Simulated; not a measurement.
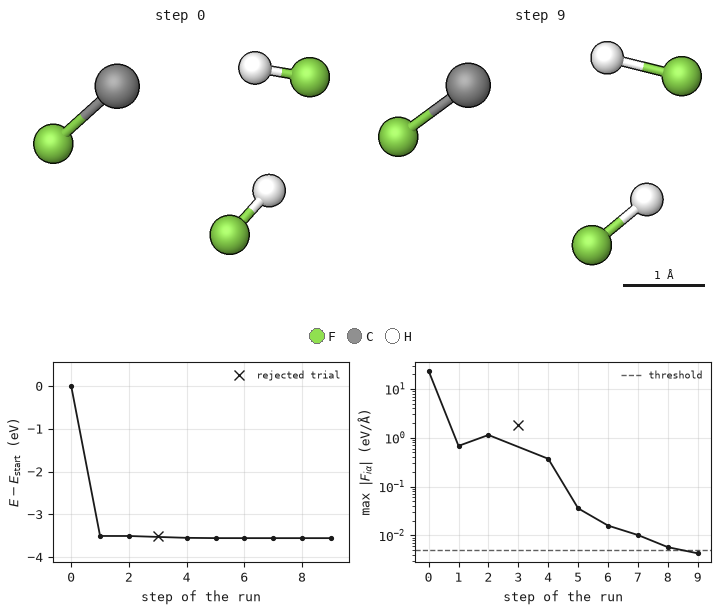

First and last geometry of a relaxation of CH2F3 (multiplicity 2) (started from a transition state, displaced along its imaginary mode), with the history of the run. A ball-and-stick model, seen at a tilt.

Computed with an electronic-structure code, UKS PBE0-D4/def2-TZVP.

The input:
```yaml
crystal:
  periodic: [false, false, false]
  atoms:
    - {symbol: F, position_ang: [0.267616, 0.727407, -1.184179]}
    - {symbol: C, position_ang: [0.315077, 0.493119, 1.131986]}
    - {symbol: F, position_ang: [-1.143428, -0.964729, -0.247200]}
    - {symbol: F, position_ang: [1.580017, 0.295886, 1.087061]}
    - {symbol: H, position_ang: [-0.228335, 0.079072, -1.048941]}
    - {symbol: H, position_ang: [-0.790847, -0.630856, 0.261375]}
basis:
  gaussian: {orbitals: def2-TZVP}
magnetization: {spin_polarized: true, initial_magnetization: 1}
hamiltonian: {xc: pbe0, dispersion: d4}
relax: {f_tol: 0.005, max_steps: 200}
```

Run as
```bash
dft run in.yaml --threads 4 --pin off --events-out ev --progress --plain --max-ram 9574MiB
```

### Read the history and describe the run.

It converged. The atom that moves furthest after the best rigid fit is H5 (0.26 Å). Largest moves by element: H 0.26 Å, F 0.21 Å, C 0.13 Å. Some distances before and after: F3–H6 0.703 → 0.955 Å, F1–H5 0.827 → 0.938 Å, C2–F4 1.281 → 1.254 Å. After 8 accepted moves (9 points after the start) the energy has fallen by 3.556 eV. Largest force component: 23 eV/Å at the start, 0.0043 eV/Å at the end. The line search rejected the trial step at point 3 of the run, counted from 0. The run took 22 s on 4 threads of Arm Neoverse V1, on a shared host.
